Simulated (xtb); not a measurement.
# Geometry relaxation, with input and output: C₃H₈AlO (charge −1) (part 1 of 5)

C₃H₈AlO, charge −1, SMILES C=[CH][AlH2-][O]C, computed with GFN1-xTB (xtb 6.7.1).

The geometry comes from this level: GFN2-xTB.

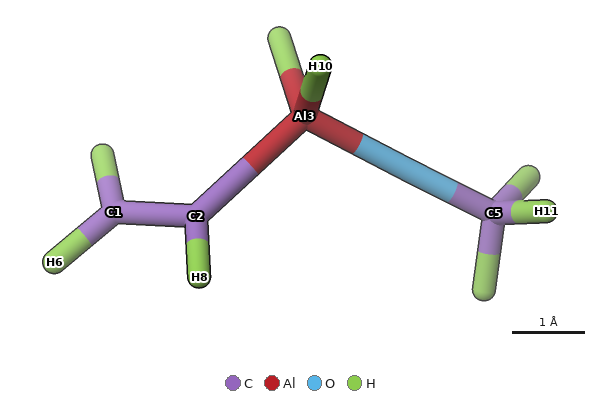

*The starting structure (stick view, seen on its broad side; atoms are numbered from 1 in the order of the input). Sticks mark near contacts.*

Bond lengths as drawn: Al–C 2.06 Å, Al–H 1.61 Å, Al–O 1.70 Å, C–C 1.33 Å, C–H 1.08 to 1.10 Å and C–O 1.37 Å.

**Input (start.xyz)**
```
13
C3H8AlO
C     -2.20658     1.14935     1.17957
C     -1.30317     0.17709     1.11285
Al     0.67055     0.47515     0.61642
O      1.08953    -0.48584    -0.71668
C      1.44907    -1.26075    -1.78549
H     -3.24768     1.02205     1.49355
H     -1.94335     2.16758     0.91953
H     -1.69448    -0.81016     1.40749
H      0.92012     2.01036     0.21652
H      1.60074     0.01872     1.85358
H      2.14762    -2.05809    -1.48613
H      0.57212    -1.74347    -2.24573
H      1.94549    -0.66198    -2.56549
```

Command:
```bash
xtb start.xyz --gfn1 -c -1 --ohess vtight --parallel 1 > run.log
```

**Log**
```
* xtb version 6.7.1
   ID    Z sym.   atoms
    1    6 C      1, 2, 5
    2   13 Al     3
    3    8 O      4
    4    1 H      6-13

           -------------------------------------------------
          |                Calculation Setup                |
           -------------------------------------------------

          program call               : xtb start.xyz --gfn1 -c -1 --ohess vtight --parallel 1
          coordinate file            : start.xyz
          omp threads                :                     1

########################################################################
[WARNING] Please study the warnings concerning your input carefully
-1- prog_main_parseArguments: The use of '--gfn1' is discouraged, please use '--gfn 1' next time
########################################################################

           -------------------------------------------------
          |                 G F N 1 - x T B                 |
           -------------------------------------------------

      * Hamiltonian:
        H0-scaling (s, p, d)           1.850000    2.250000    2.000000
        zeta-weighting                 0.000000
      * Dispersion:
        s8                             2.400000
        a1                             0.630000
        a2                             5.000000
        s9                             0.000000
      * Repulsion:
        kExp                           1.500000
        rExp                           1.000000
      * Coulomb:
        alpha                          2.000000
        third order                    atomic
        anisotropic                    false
      * Halogen bond correction:
        rad-scale                      1.300000
        damping                        0.440000

          ...................................................
          :                      SETUP                      :
          :.................................................:
          :  # basis functions                  42          :
          :  # atomic orbitals                  41          :
          :  # shells                           27          :
          :  # electrons                        30          :
          :  # halogen bonds                     0          :
          :  max. iterations                   250          :
          :  Hamiltonian                  GFN1-xTB          :
          :  restarted?                      false          :
          :  GBSA solvation                  false          :
          :  PC potential                    false          :
          :  electronic temp.          300.0000000     K    :
          :  accuracy                    1.0000000          :
          :  -> integral cutoff          0.2500000E+02      :
          :  -> integral neglect         0.1000000E-07      :
          :  -> SCF convergence          0.1000000E-05 Eh   :
          :  -> wf. convergence          0.2000000E-04 e    :
          :  Broyden damping             0.4000000          :
          :  net charge                         -1          :
          :  unpaired electrons                  0          :
          ...................................................

 iter      E             dE          RMSdq      gap      omega  full diag
   1    -16.9644481 -0.169644E+02  0.764E+00    5.13       0.0  T
   2    -17.0475908 -0.831427E-01  0.454E+00    4.41       1.0  T
   3    -17.0488100 -0.121916E-02  0.101E+00    4.19       1.0  T
   4    -17.0508575 -0.204750E-02  0.157E-01    4.33       1.0  T
   5    -17.0510322 -0.174726E-03  0.308E-02    4.30       1.0  T
   6    -17.0510359 -0.372120E-05  0.595E-03    4.30       4.7  T
   7    -17.0510362 -0.246555E-06  0.163E-03    4.30      17.0  T
   8    -17.0510362 -0.150523E-07  0.473E-04    4.30      58.6  T
   9    -17.0510362 -0.114945E-08  0.410E-05    4.30     677.2  T
  10    -17.0510362 -0.226663E-11  0.955E-06    4.30    2904.0  T

   *** convergence criteria satisfied after 10 iterations ***

         #    Occupation            Energy/Eh            Energy/eV
      -------------------------------------------------------------
         1        2.0000           -0.5655339             -15.3890
       ...           ...                  ...                  ...
         9        2.0000           -0.3069039              -8.3513
        10        2.0000           -0.2908808              -7.9153
        11        2.0000           -0.2724776              -7.4145
        12        2.0000           -0.2658754              -7.2348
        13        2.0000           -0.2487876              -6.7699
        14        2.0000           -0.2161274              -5.8811
        15        2.0000           -0.2057165              -5.5978 (HOMO)
        16                         -0.0475682              -1.2944 (LUMO)
        17                          0.0156712               0.4264
        18                          0.0508634               1.3841
        19                          0.0721468               1.9632
        20                          0.0754243               2.0524
       ...                                ...                  ...
        41                          1.1948476              32.5135
      -------------------------------------------------------------
                  HL-Gap            0.1581483 Eh            4.3034 eV
             Fermi-level           -0.1266424 Eh           -3.4461 eV

 SCC (total)                   0 d,  0 h,  0 min,  0.017 sec
 SCC setup                      ...        0 min,  0.000 sec (  0.539%)
 Dispersion                     ...        0 min,  0.000 sec (  0.316%)
 classical contributions        ...        0 min,  0.000 sec (  0.140%)
 integral evaluation            ...        0 min,  0.005 sec ( 27.040%)
 iterations                     ...        0 min,  0.005 sec ( 25.866%)
 molecular gradient             ...        0 min,  0.008 sec ( 45.262%)
 printout                       ...        0 min,  0.000 sec (  0.753%)

         :::::::::::::::::::::::::::::::::::::::::::::::::::::
         ::                     SUMMARY                     ::
         :::::::::::::::::::::::::::::::::::::::::::::::::::::
         :: total energy             -16.881169750542 Eh    ::
         :: gradient norm              0.038090960286 Eh/a0 ::
         :: HOMO-LUMO gap              4.303434124994 eV    ::
         ::.................................................::
         :: SCC energy               -17.051036174101 Eh    ::
         :: -> electrostatic           0.154132417262 Eh    ::
         :: repulsion energy           0.173520868076 Eh    ::
         :: dispersion energy         -0.003654444518 Eh    ::
         :: halogen bond corr.         0.000000000000 Eh    ::
         :: add. restraining           0.000000000000 Eh    ::
         :: total charge              -1.000000000000 e     ::
         :::::::::::::::::::::::::::::::::::::::::::::::::::::

      -----------------------------------------------------------
     |                   =====================                   |
     |                        A N C O P T                        |
     |                   =====================                   |
     |               Approximate Normal Coordinate               |
     |                Rational Function Optimizer                |
      -----------------------------------------------------------
      -----------------------------------------------------------
     |                   =====================                   |
     |                        A N C O P T                        |
     |                   =====================                   |
     |               Approximate Normal Coordinate               |
     |                Rational Function Optimizer                |
      -----------------------------------------------------------

          ...................................................
          :                      SETUP                      :
          :.................................................:
          :   optimization level         verytight          :
          :   max. optcycles                   260          :
          :   ANC micro-cycles                  20          :
          :   degrees of freedom                33          :
          :.................................................:
          :   RF solver                   davidson          :
          :   write xtbopt.log                true          :
          :   linear?                        false          :
          :   energy convergence         0.1000000E-06 Eh   :
          :   grad. convergence          0.2000000E-03 Eh/α :
          :   maxmium RF displ.          1.0000000          :
          :   Hlow (freq-cutoff)         0.1000000E-01      :
          :   Hmax (freq-cutoff)         5.0000000          :
          :   S6 in model hess.         20.0000000          :
          ...................................................

generating ANC from exact Hessian ...
Using Lindh-Hessian (1995)
 Shifting diagonal of input Hessian by    8.9799891991509707E-003
 Lowest  eigenvalues of input Hessian
    0.000000    0.000000    0.000000    0.000000    0.000000    0.000000
    0.010000    0.010123    0.010440    0.011201    0.012001    0.013903
    0.015923    0.018313    0.021800    0.029076    0.033021    0.052783
 Highest eigenvalues
    0.929455    1.073162    1.116690    1.285964    1.776033    1.920315

........................................................................
.............................. CYCLE    1 ..............................
........................................................................

 iter      E             dE          RMSdq      gap      omega  full diag
   1    -17.0510362 -0.170510E+02  0.359E-06    4.30       0.0  T
   2    -17.0510362 -0.390799E-13  0.142E-06    4.30   19558.5  T
   3    -17.0510362  0.000000E+00  0.663E-07    4.30   41804.0  T
     SCC iter.                  ...        0 min,  0.001 sec
     gradient                   ...        0 min,  0.007 sec
 * total energy  :   -16.8811698 Eh     change       -0.2735590E-12 Eh
   gradient norm :     0.0380907 Eh/α   predicted     0.0000000E+00 (-100.00%)
   displ. norm   :     0.1717692 α      lambda       -0.3758856E-02
   maximum displ.:     0.1034519 α      in ANC's #9, #19, #25, ...

........................................................................
.............................. CYCLE    2 ..............................
........................................................................

 iter      E             dE          RMSdq      gap      omega  full diag
   1    -17.0457488 -0.170457E+02  0.605E-02    4.27       0.0  T
   2    -17.0457752 -0.263967E-04  0.241E-02    4.27       1.1  T
   3    -17.0457765 -0.126030E-05  0.923E-03    4.27       3.0  T
   4    -17.0457765 -0.262132E-07  0.282E-03    4.27       9.9  T
   5    -17.0457765 -0.529113E-08  0.649E-04    4.27      42.7  T
   6    -17.0457765 -0.770331E-09  0.930E-05    4.27     298.1  T
   7    -17.0457765 -0.464624E-10  0.130E-05    4.27    2131.3  T
     SCC iter.                  ...        0 min,  0.003 sec
     gradient                   ...        0 min,  0.009 sec
 * total energy  :   -16.8836829 Eh     change       -0.2513119E-02 Eh
   gradient norm :     0.0269659 Eh/α   predicted    -0.1934878E-02 ( -23.01%)
   displ. norm   :     0.2089882 α      lambda       -0.1958766E-02
   maximum displ.:     0.1209697 α      in ANC's #9, #5, #6, ...

........................................................................
.............................. CYCLE    3 ..............................
........................................................................

 iter      E             dE          RMSdq      gap      omega  full diag
   1    -17.0421675 -0.170422E+02  0.479E-02    4.28       0.0  T
   2    -17.0422051 -0.376180E-04  0.153E-02    4.26       1.8  T
   3    -17.0422058 -0.676640E-06  0.773E-03    4.26       3.6  T
   4    -17.0422058 -0.458947E-07  0.259E-03    4.26      10.7  T
   5    -17.0422058 -0.369618E-08  0.638E-04    4.26      43.5  T
   6    -17.0422058 -0.682810E-09  0.103E-04    4.26     270.1  T
   7    -17.0422058 -0.384368E-10  0.202E-05    4.26    1375.6  T
     SCC iter.                  ...        0 min,  0.003 sec
     gradient                   ...        0 min,  0.009 sec
 * total energy  :   -16.8848534 Eh     change       -0.1170561E-02 Eh
   gradient norm :     0.0187634 Eh/α   predicted    -0.1022159E-02 ( -12.68%)
   displ. norm   :     0.1309061 α      lambda       -0.6937744E-03
   maximum displ.:     0.0672747 α      in ANC's #9, #8, #5, ...

........................................................................
.............................. CYCLE    4 ..............................
........................................................................

 iter      E             dE          RMSdq      gap      omega  full diag
   1    -17.0419851 -0.170420E+02  0.497E-02    4.27       0.0  T
   2    -17.0420069 -0.218920E-04  0.170E-02    4.26       1.6  T
   3    -17.0420076 -0.668494E-06  0.555E-03    4.26       5.0  T
   4    -17.0420076 -0.191317E-07  0.160E-03    4.26      17.3  T
   5    -17.0420076 -0.192861E-08  0.370E-04    4.26      75.0  T
   6    -17.0420076 -0.301117E-09  0.842E-05    4.26     329.5  T
   7    -17.0420076 -0.269758E-10  0.190E-05    4.26    1462.3  T
     SCC iter.                  ...        0 min,  0.003 sec
     gradient                   ...        0 min,  0.007 sec
 * total energy  :   -16.8852546 Eh     change       -0.4011482E-03 Eh
   gradient norm :     0.0105739 Eh/α   predicted    -0.3528315E-03 ( -12.04%)
   displ. norm   :     0.0887815 α      lambda       -0.2235909E-03
   maximum displ.:     0.0589712 α      in ANC's #5, #6, #2, ...

........................................................................
.............................. CYCLE    5 ..............................
........................................................................

 iter      E             dE          RMSdq      gap      omega  full diag
   1    -17.0432842 -0.170433E+02  0.220E-02    4.28       0.0  T
   2    -17.0432905 -0.632419E-05  0.747E-03    4.27       3.7  T
   3    -17.0432907 -0.129245E-06  0.377E-03    4.27       7.4  T
   4    -17.0432907 -0.122732E-07  0.755E-04    4.27      36.7  T
   5    -17.0432907 -0.960657E-09  0.273E-04    4.27     101.4  T
   6    -17.0432907 -0.239908E-09  0.609E-05    4.27     455.1  T
   7    -17.0432907 -0.873968E-11  0.684E-06    4.27    4052.0  T
     SCC iter.                  ...        0 min,  0.003 sec
     gradient                   ...        0 min,  0.007 sec
 * total energy  :   -16.8853881 Eh     change       -0.1335433E-03 Eh
   gradient norm :     0.0044903 Eh/α   predicted    -0.1126756E-03 ( -15.63%)
   displ. norm   :     0.0589579 α      lambda       -0.5619823E-04
   maximum displ.:     0.0353448 α      in ANC's #5, #2, #9, ...

........................................................................
.............................. CYCLE    6 ..............................
........................................................................

 iter      E             dE          RMSdq      gap      omega  full diag
   1    -17.0438365 -0.170438E+02  0.916E-03    4.27       0.0  T
   2    -17.0438369 -0.430732E-06  0.331E-03    4.27       8.4  T
   3    -17.0438369 -0.180787E-07  0.164E-03    4.27      16.9  T
   4    -17.0438369 -0.262415E-08  0.459E-04    4.27      60.4  T
   5    -17.0438369 -0.425402E-10  0.110E-04    4.27     251.8  T
   6    -17.0438369 -0.425899E-10  0.142E-05    4.27    1946.5  T
     SCC iter.                  ...        0 min,  0.002 sec
     gradient                   ...        0 min,  0.007 sec
 * total energy  :   -16.8854238 Eh     change       -0.3568955E-04 Eh
   gradient norm :     0.0020870 Eh/α   predicted    -0.2819644E-04 ( -21.00%)
   displ. norm   :     0.0670508 α      lambda       -0.3423270E-04
   maximum displ.:     0.0417465 α      in ANC's #2, #5, #1, ...
```

The xtb run behind this (13 atoms in its input) took 1.5 s of wall time on one thread of Intel Xeon Platinum 8259CL (Skylake/Cascade Lake). The host was shared with other jobs.
